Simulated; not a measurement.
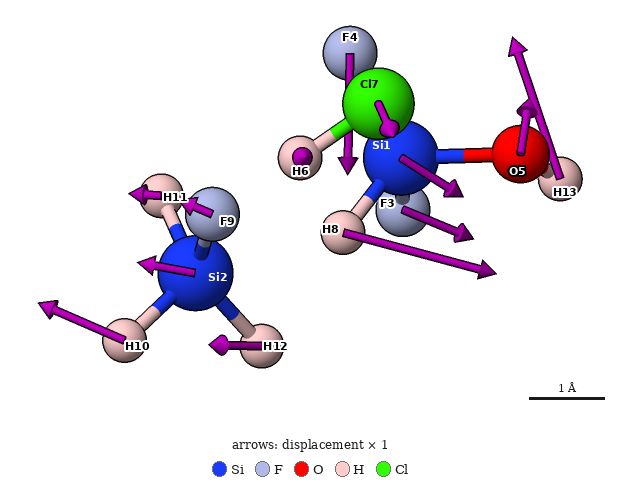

This is a relaxation of Si2H6OClF3 (started from a transition state, displaced along its imaginary mode). The starting structure is drawn; purple arrows show the displacements, at their true length. The two geometries are superimposed by the best rigid fit.

The picture is a ball-and-stick view, seen from a free direction.

The calculation used RKS PBE0-D4/def2-TZVP.

The input:
```yaml
crystal:
  periodic: [false, false, false]
  atoms:
    - {symbol: Si, position_ang: [-0.903331, 0.825990, -0.405964]}
    - {symbol: Si, position_ang: [1.033822, -1.666732, 0.134819]}
    - {symbol: F, position_ang: [-1.217528, 0.217388, -1.853855]}
    - {symbol: F, position_ang: [-2.113491, 0.262870, 0.446174]}
    - {symbol: O, position_ang: [-0.929471, 2.433598, -0.714810]}
    - {symbol: H, position_ang: [0.634602, 0.445653, 1.720443]}
    - {symbol: Cl, position_ang: [0.001039, 1.546719, 1.848354]}
    - {symbol: H, position_ang: [0.368042, 0.222975, -0.258548]}
    - {symbol: F, position_ang: [1.165620, -0.863872, 1.452257]}
    - {symbol: H, position_ang: [2.272294, -2.399529, 0.436945]}
    - {symbol: H, position_ang: [-0.322708, -2.324421, 0.207785]}
    - {symbol: H, position_ang: [1.187492, -1.298980, -1.376041]}
    - {symbol: H, position_ang: [-1.176381, 2.598540, -1.637460]}
basis:
  gaussian: {orbitals: def2-TZVP}
hamiltonian: {xc: pbe0, dispersion: d4}
relax: {f_tol: 0.005, max_steps: 200}
```

Run as
```bash
dft run in.yaml --threads 4 --pin off --events-out ev --progress --plain --max-ram 66560MiB --backend cuda --devices 0, --max-vram 37GiB
```

What happened in the run?

Answer. The largest move after the best rigid fit is that of H8, 2.13 Å. Largest moves by element: H 2.13 Å, F 1.64 Å, Si 1.05 Å, O 0.92 Å, Cl 0.89 Å. Among the contacts that change: Si2–H8 2.042 → 4.816 Å, Si1–Si2 3.203 → 4.557 Å, Si1–Cl7 2.534 → 3.694 Å, Si2–H12 1.563 → 1.479 Å. Among the angles between lasting bonds that change: F9–Si2–H12 133.8° → 108.2°, F9–Si2–H10 90.7° → 106.6°, F3–Si1–H8 96.2° → 109.5°. Among other motions, groups turn about Si1–O5 by about 70°. The energy falls by 1.809 eV in 38 accepted moves (41 points after the start). The largest force component goes from 3.9 to 0.0042 eV/Å. The line search rejected the trial steps at points 10, 18, 36 of the run, counted from 0. The run took about 60 s of wall time on a shared GPU.

Hardware used: one NVIDIA H100 GPU, with 4 threads of AMD EPYC 7R13. The host and GPU were shared, and the program was a development build.
